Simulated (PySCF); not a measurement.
# C8H13NSi: NMR shifts in solvents

Aim: compute the NMR shifts of C8H13NSi (`C[Si](C)(C)c1ccccn1`), and see what a dielectric continuum does where one was used.

Programs: PySCF 2.14.0, with density-fitted response routines of our own. Each step states its level of theory. These are calculated values for one molecule, in the gas phase or a continuum, unless marked as measured. Atoms count from 0, in the outputs and in this text.

## (1) Starting geometry

23 atoms, charge 0, multiplicity 1; geometry from: GFN2-xTB. The atoms were then displaced at random by about 0.01 Å, so the start is not that level's minimum.

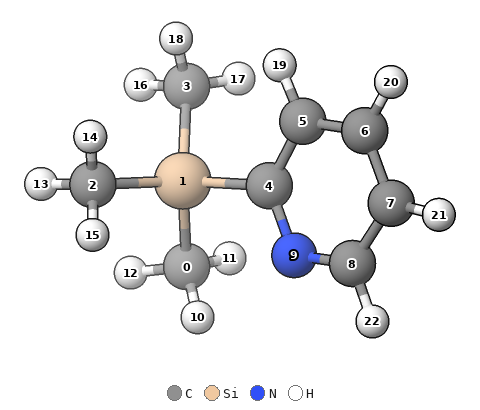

The starting geometry (carbon grey, silicon light orange, nitrogen blue, hydrogen white), atoms numbered.

## (2) Relaxing the molecule at PBE0-D3(BJ)/def2-SVP

Job settings and geometry (Å):

```
{"job": {"xc": "PBE0", "basis": "def2-SVP", "d3": "d3bj", "grid": 1, "shake": 0.01, "kind": "geom"}, "charge": 0, "multiplicity": 1}
C     -2.088800    -1.160270    -1.002770
Si    -1.204670     0.183950     0.010140
C     -1.761630     0.110590     1.833120
C     -1.499560     1.938020    -0.688400
C      0.669340    -0.174400    -0.065790
C      1.646780     0.820240     0.066010
C      2.996980     0.455800     0.039300
C      3.328440    -0.874550    -0.120170
C      2.271360    -1.785150    -0.212700
N      0.996390    -1.453140    -0.190830
H     -1.741110    -2.125720    -0.757120
H     -1.963920    -0.980970    -2.065910
H     -3.204830    -1.113310    -0.817450
H     -2.827660     0.272700     1.950730
H     -1.243150     0.856260     2.440840
H     -1.507830    -0.842530     2.278080
H     -2.596780     2.132060    -0.775960
H     -1.104850     2.065780    -1.665500
H     -1.125000     2.702000    -0.040540
H      1.334500     1.854990     0.190690
H      3.746350     1.206210     0.127430
H      4.348760    -1.227830    -0.152820
H      2.478580    -2.837200    -0.377540
```

Run with:

```sh
$ OMP_NUM_THREADS=1 python probes_run.py task.json out
```

This one command runs all jobs of the session in turn.

The log of the run:

```text
step   0  E = -656.05269305  max force = 0.039421
step   1  E = -656.06039306  max force = 0.008435
step   2  E = -656.06088023  max force = 0.002836
step   3  E = -656.06081349  max force = 0.006396
step   4  E = -656.06112898  max force = 0.002367
step   5  E = -656.06121651  max force = 0.002121
step   6  E = -656.06135941  max force = 0.002301
step   7  E = -656.06152186  max force = 0.001185
step   8  E = -656.06163060  max force = 0.000676
step   9  E = -656.06165203  max force = 0.000634
step  10  E = -656.06167648  max force = 0.000312
step  11  E = -656.06169006  max force = 0.000225
optimisation converged
```

Run time: 4.6 min. Hardware: 1 thread of Intel Xeon Platinum 8488C, shared host; peak memory 0.93 GiB.

Along the way: (the energy doesn't fall at every step)

```tsv
step	energy from step 0 (eV)	largest force component (eV/Å)
0	0.0000	2.0271
1	-0.2095	0.4337
2	-0.2228	0.1458
3	-0.2210	0.3289
4	-0.2296	0.1217
5	-0.2319	0.1091
6	-0.2358	0.1183
7	-0.2402	0.0609
8	-0.2432	0.0348
9	-0.2438	0.0326
10	-0.2445	0.0160
11	-0.2448	0.0116
```

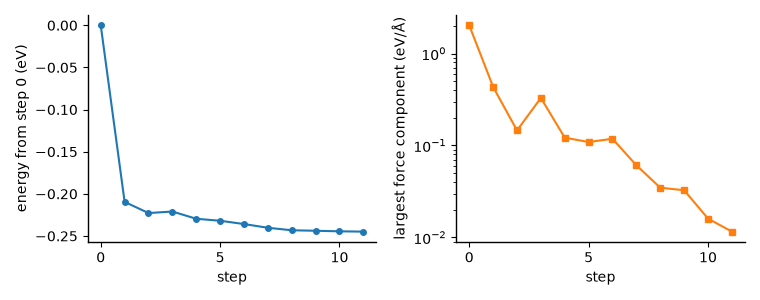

Energy and largest force along the relaxation.

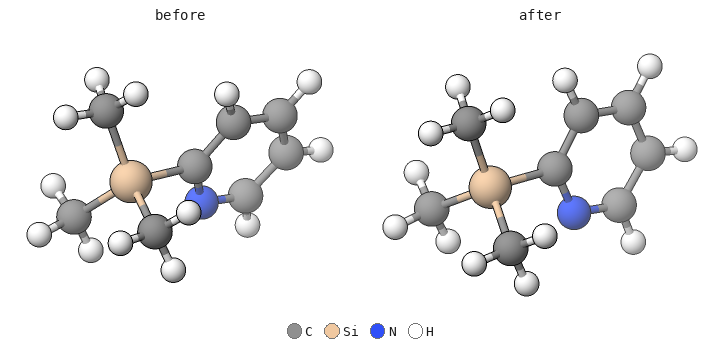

Before and after, at one scale.

Close pairs (by a distance rule), those that changed most:

```tsv
bond	before (Å)	after (Å)	change (Å)
C0–H10	1.055	1.101	+0.046
C3–H17	1.062	1.102	+0.040
C3–H18	1.069	1.102	+0.032
C0–H12	1.132	1.102	-0.031
Si1–C2	1.908	1.878	-0.030
C6–H20	1.064	1.093	+0.029
Si1–C3	1.911	1.883	-0.028
C0–Si1	1.901	1.879	-0.023
```

The next job starts from the end point, and lists it.

```tsv
at the end point	value
rotational constants (GHz, main isotopes)	2.043, 0.747, 0.662
dipole moment (D)	1.72
```

## (3) NMR shieldings: PBE0/pcSseg-1 in acetonitrile

Job settings and geometry (Å):

```
{"job": {"kind": "nmr", "xc": "PBE0", "basis": "pcSseg-1", "solvent": "acetonitrile", "pop": true}, "charge": 0, "multiplicity": 1}
C     -1.981162    -1.001910    -1.230729
Si    -1.222596     0.156910     0.038348
C     -1.798647    -0.301083     1.765859
C     -1.636447     1.950969    -0.354881
C      0.659051    -0.096842    -0.015129
C      1.596475     0.891871    -0.340966
C      2.953491     0.574533    -0.346924
C      3.335026    -0.724124    -0.025687
C      2.335238    -1.647218     0.287045
N      1.041176    -1.349897     0.292912
H     -1.585673    -2.017091    -1.072496
H     -1.728381    -0.694208    -2.257289
H     -3.078467    -1.038162    -1.141754
H     -2.895733    -0.257241     1.853428
H     -1.366627     0.375657     2.519632
H     -1.468252    -1.324553     2.000504
H     -2.727184     2.105444    -0.341879
H     -1.273229     2.240298    -1.353847
H     -1.193659     2.639119     0.382595
H      1.263127     1.903339    -0.586943
H      3.702759     1.330038    -0.598009
H      4.385646    -1.022711    -0.015759
H      2.600997    -2.679622     0.544775
```

Method: GIAO PBE0/pcSseg-1 NMR shielding, non-relativistic, IEF-PCM acetonitrile.

The log of the run:

```text
coarse grid: 19440 points
cycle   1  E = -656.2085353011  dE =  1.133e+00  |g| = 5.481e-01  |ddm| = 4.420e+00
cycle   2  E = -656.2028395783  dE =  5.696e-03  |g| = 5.771e-01  |ddm| = 9.991e-01
cycle   3  E = -656.2867171493  dE = -8.388e-02  |g| = 5.669e-02  |ddm| = 4.883e-01
cycle   4  E = -656.2871334380  dE = -4.163e-04  |g| = 3.710e-02  |ddm| = 6.112e-02
cycle   5  E = -656.2874144888  dE = -2.811e-04  |g| = 7.919e-03  |ddm| = 3.489e-02
cycle   6  E = -656.2874285134  dE = -1.402e-05  |g| = 2.922e-03  |ddm| = 1.088e-02
cycle   7  E = -656.2874306339  dE = -2.120e-06  |g| = 5.617e-04  |ddm| = 2.835e-03
final grid: 182424 points
cycle   8  E = -656.3438291633  dE = -4.343e-05  |g| = 8.802e-03  |ddm| = 4.105e-02
cycle   9  E = -656.3438274536  dE =  1.710e-06  |g| = 9.375e-03  |ddm| = 1.649e-02
cycle  10  E = -656.3438491945  dE = -2.174e-05  |g| = 9.254e-04  |ddm| = 7.783e-03
cycle  11  E = -656.3438493657  dE = -1.712e-07  |g| = 3.753e-04  |ddm| = 1.035e-03
cycle  12  E = -656.3438493955  dE = -2.975e-08  |g| = 7.597e-05  |ddm| = 3.454e-04
cycle  13  E = -656.3438493968  dE = -1.326e-09  |g| = 2.661e-05  |ddm| = 1.113e-04
cycle  14  E = -656.3438493970  dE = -1.705e-10  |g| = 6.949e-06  |ddm| = 2.909e-05
converged SCF energy = -656.3438493970

GIAO shielding tensors (ppm)
atom      isotropic    diamagn.    paramagn.     s11        s22        s33       span
  0 C      186.220     255.887     -69.667    183.094    185.139    190.426      7.332
  1 Si     357.882     883.617    -525.735    336.342    359.873    377.430     41.088
  2 C      186.362     255.891     -69.529    182.889    185.830    190.366      7.478
  3 C      188.420     256.491     -68.071    183.898    189.412    191.949      8.051
  4 C        9.239     261.713    -252.475    -92.704    -37.998    158.417    251.121
  5 C       49.037     256.979    -207.942    -74.639     46.025    175.724    250.362
  6 C       42.944     253.004    -210.060    -73.927     21.449    181.311    255.238
  7 C       55.496     259.771    -204.274    -58.150     47.904    176.735    234.885
  8 C       28.411     250.852    -222.441    -86.084     25.694    145.621    231.705
  9 N      -99.860     334.620    -434.480   -410.166   -193.161    303.748    713.914
 10 H       30.740      32.204      -1.465     25.391     29.256     37.572     12.181
 11 H       31.170      31.686      -0.516     26.896     28.875     37.739     10.843
 12 H       30.998      29.631       1.368     26.900     27.979     38.116     11.217
 13 H       31.008      29.631       1.377     26.812     28.065     38.148     11.336
 14 H       31.186      31.805      -0.619     27.066     28.840     37.652     10.586
 15 H       30.668      32.089      -1.421     25.400     29.029     37.575     12.176
 16 H       30.863      29.548       1.316     26.197     28.622     37.771     11.574
 17 H       30.758      32.276      -1.518     26.851     27.880     37.542     10.691
 18 H       30.803      32.202      -1.399     27.056     27.793     37.559     10.503
 19 H       23.455      34.358     -10.903     19.285     20.863     30.218     10.932
 20 H       23.306      29.730      -6.424     19.811     23.508     26.600      6.788
 21 H       23.783      28.812      -5.029     20.814     23.824     26.712      5.899
 22 H       22.313      29.666      -7.353     18.098     22.614     26.227      8.130
```

Wall time 58 s (1 thread of Intel Xeon Platinum 8488C, shared host); peak memory 1.4 GiB.

The references, computed at this level on geometries of the same kind, shield at (ppm): 1H TMS 31.24, 13C TMS 185.5, 29Si TMS 351.8, 15N NH3 268.5. Their shielding less the atom's gives the shift. The references are single molecules in the same continuum, so shifts against H2O, NH3, PH3, H3PO4 or CFCl3 are not on the usual liquid scales and can be off by tens of ppm. Atoms listed in one row are averaged.

```tsv
atoms	environment	σ (ppm)	δ (ppm)
C4	substituted aromatic carbon next to a ring nitrogen	9.2	176.2
C8	aromatic CH next to a ring nitrogen	28.4	157.1
C6	aromatic CH	42.9	142.5
C5	aromatic CH	49.0	136.4
C7	aromatic CH	55.5	130.0
C0, C2, C3	methyl carbon bonded to Si	187.0	-1.5
H22	hydrogen on an aromatic CH next to a ring nitrogen	22.31	8.93
H20	hydrogen on an aromatic CH	23.31	7.93
H19	hydrogen on an aromatic CH	23.46	7.78
H21	hydrogen on an aromatic CH	23.78	7.46
H10, H11, H12, H13, H14 and 4 more	hydrogen on a methyl carbon bonded to Si	30.91	0.33
Si1	silicon bonded to 4 C	357.9	-6.1
N9	pyridine-type ring nitrogen	-99.9	368.4
```

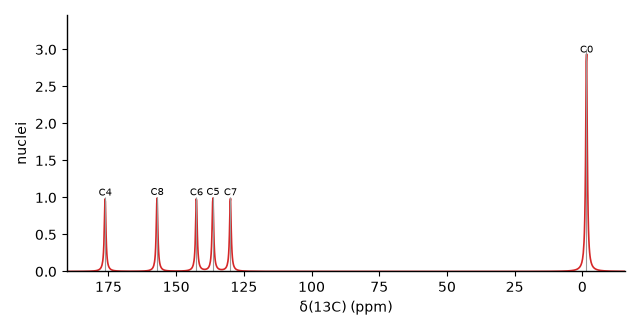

13C lines at the computed shifts, without couplings. Lines are broadened to a width of 0.71 ppm (Lorentzian).

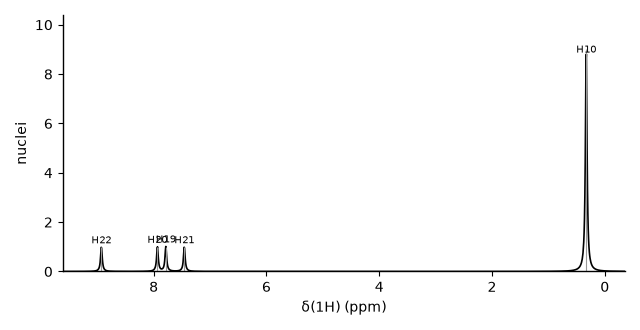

1H lines at the computed shifts, without couplings. Lines are broadened to a width of 0.03 ppm (Lorentzian).

The run also stored atomic charges by several schemes (e):

```tsv
atoms	Mulliken	IAO	Hirshfeld	ESP fit
C0, C2, C3	-0.65	-0.72	-0.22	-0.69
Si1	1.01	1.10	0.39	0.84
C4	-0.16	-0.15	-0.04	0.55
C5	-0.13	-0.17	-0.05	-0.70
C6	-0.02	-0.12	-0.03	0.32
C7	-0.19	-0.18	-0.05	-0.60
C8	0.13	-0.02	0.01	0.50
N9	-0.49	-0.32	-0.18	-0.80
```

Hirshfeld charges:

C0 -0.22; Si1 0.39; C2 -0.22; C3 -0.22; C4 -0.04; C5 -0.05; C6 -0.03; C7 -0.05; C8 0.01; N9 -0.18; H10 0.03; H11 0.04; H12 0.04; H13 0.04; H14 0.04; H15 0.03; H16 0.04; H17 0.04; H18 0.04; H19 0.06; H20 0.07; H21 0.06; H22 0.05

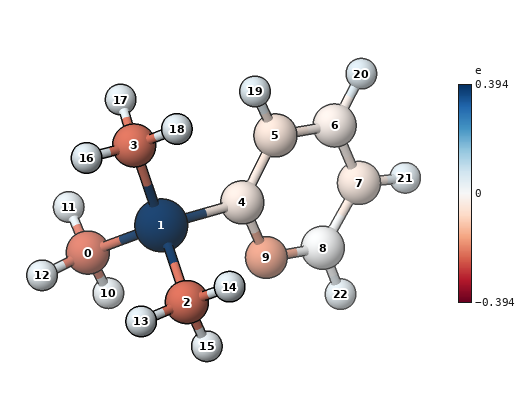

Hirshfeld charges, as colours on the atoms.

Mayer bond orders: C0–Si1 0.99, Si1–C2 0.99, Si1–C3 0.97, Si1–C4 0.77, C4–C5 1.39, C5–C6 1.43, C6–C7 1.43, C7–C8 1.39, C8–N9 1.50, N9–C4 1.35.

Ring of atoms C4, C5, C6, C7, C8, N9: NICS(0) -6.5, NICS(1) -11.2, NICS(1)zz -27.6 ppm (means of both faces).

## (4) NMR shieldings: PBE0/pcSseg-1 in chloroform

Settings changed since step 3:

```diff
@@ -1,2 +1,2 @@
-{"job": {"kind": "nmr", "xc": "PBE0", "basis": "pcSseg-1", "solvent": "acetonitrile", "pop": true}, "charge": 0, "multiplicity": 1}
+{"job": {"kind": "nmr", "xc": "PBE0", "basis": "pcSseg-1", "solvent": "chloroform", "pop": false}, "charge": 0, "multiplicity": 1}
 C     -1.981162    -1.001910    -1.230729
```

Level: GIAO PBE0/pcSseg-1 NMR shielding, non-relativistic, IEF-PCM chloroform.

The log of the run:

```text
coarse grid: 19440 points
cycle   1  E = -656.2050886354  dE =  1.136e+00  |g| = 5.511e-01  |ddm| = 4.420e+00
cycle   2  E = -656.1978006423  dE =  7.288e-03  |g| = 5.858e-01  |ddm| = 1.018e+00
cycle   3  E = -656.2842291990  dE = -8.643e-02  |g| = 6.328e-02  |ddm| = 5.101e-01
cycle   4  E = -656.2847457917  dE = -5.166e-04  |g| = 4.066e-02  |ddm| = 6.956e-02
cycle   5  E = -656.2850955662  dE = -3.498e-04  |g| = 8.412e-03  |ddm| = 4.134e-02
cycle   6  E = -656.2851121712  dE = -1.661e-05  |g| = 3.139e-03  |ddm| = 1.166e-02
cycle   7  E = -656.2851146211  dE = -2.450e-06  |g| = 5.758e-04  |ddm| = 2.979e-03
final grid: 182424 points
cycle   8  E = -656.3415363496  dE = -4.309e-05  |g| = 8.851e-03  |ddm| = 4.108e-02
cycle   9  E = -656.3415341651  dE =  2.185e-06  |g| = 9.511e-03  |ddm| = 1.672e-02
cycle  10  E = -656.3415566110  dE = -2.245e-05  |g| = 9.841e-04  |ddm| = 8.057e-03
cycle  11  E = -656.3415568080  dE = -1.970e-07  |g| = 3.937e-04  |ddm| = 1.145e-03
cycle  12  E = -656.3415568418  dE = -3.380e-08  |g| = 7.474e-05  |ddm| = 3.733e-04
cycle  13  E = -656.3415568431  dE = -1.272e-09  |g| = 2.777e-05  |ddm| = 1.080e-04
cycle  14  E = -656.3415568433  dE = -1.878e-10  |g| = 7.485e-06  |ddm| = 3.084e-05
converged SCF energy = -656.3415568433

GIAO shielding tensors (ppm)
atom      isotropic    diamagn.    paramagn.     s11        s22        s33       span
  0 C      185.993     255.716     -69.723    182.840    184.935    190.203      7.363
  1 Si     358.105     883.600    -525.495    336.616    360.867    376.832     40.215
  2 C      186.127     255.709     -69.583    182.599    185.651    190.130      7.531
  3 C      188.130     256.444     -68.314    183.575    189.198    191.617      8.043
  4 C        9.118     261.435    -252.317    -92.806    -38.044    158.203    251.009
  5 C       49.626     257.184    -207.558    -73.951     47.638    175.190    249.141
  6 C       43.754     253.096    -209.342    -72.997     23.608    180.651    253.648
  7 C       56.098     259.933    -203.834    -57.286     49.473    176.107    233.393
  8 C       28.479     250.631    -222.152    -86.158     26.326    145.268    231.426
  9 N     -104.883     334.169    -439.051   -423.535   -195.077    303.964    727.499
 10 H       30.634      32.093      -1.459     25.264     29.128     37.509     12.245
 11 H       31.206      31.687      -0.481     26.948     28.923     37.747     10.800
 12 H       31.064      29.657       1.406     26.992     28.057     38.142     11.150
 13 H       31.079      29.659       1.420     26.913     28.147     38.176     11.263
 14 H       31.214      31.799      -0.585     27.104     28.881     37.656     10.552
 15 H       30.562      31.978      -1.416     25.272     28.901     37.513     12.241
 16 H       30.881      29.590       1.291     26.249     28.645     37.750     11.501
 17 H       30.803      32.315      -1.512     26.928     27.939     37.541     10.613
 18 H       30.841      32.235      -1.394     27.127     27.841     37.555     10.428
 19 H       23.572      34.495     -10.924     19.432     20.937     30.346     10.914
 20 H       23.432      29.809      -6.377     19.950     23.618     26.726      6.776
 21 H       23.905      28.892      -4.987     20.959     23.904     26.852      5.893
 22 H       22.323      29.737      -7.414     18.142     22.559     26.267      8.125
```

Wall time 58 s (1 thread of Intel Xeon Platinum 8488C, shared host); peak memory 1.4 GiB.

In short: δ C4 176.0, C8 156.7, C6 141.4, C5 135.5, H22 8.92, H20 7.82 ppm.

(Part 1 of 2 ends here.)
